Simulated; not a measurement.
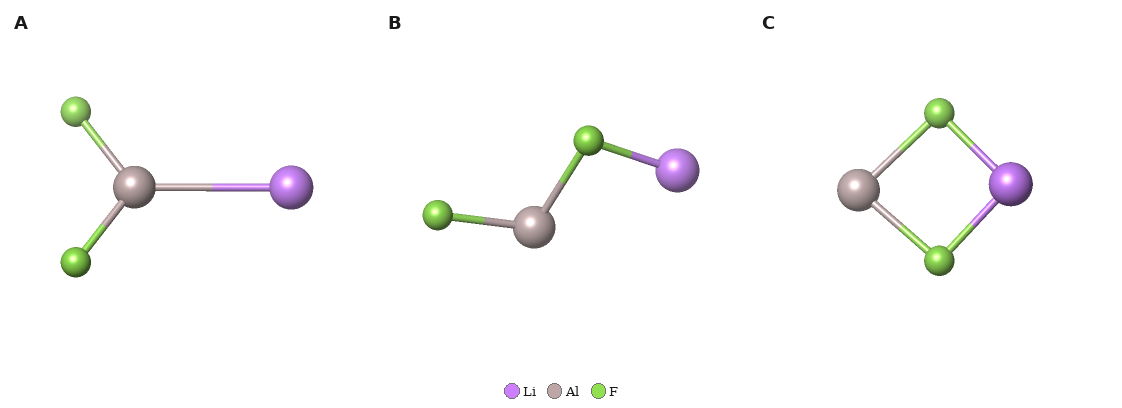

3 stationary structures of one formula. Geometries: PBE-D4/def2-SVP. Electronic energies: PBE-D4/def2-SVP, without zero-point energy. No frequency run is at hand to confirm each as a minimum.

**Which structure is the most stable?**

C is lowest (C2v); B lies 78.1 kJ/mol above it (Cs), A lies 125.4 kJ/mol above it.

Cost: 3 timed runs behind this (inputs of 4 atoms) took 6.5 to 14 s of wall time each, on 2 threads of Arm Neoverse V2. The hosts were shared with other jobs. The program was a development build.
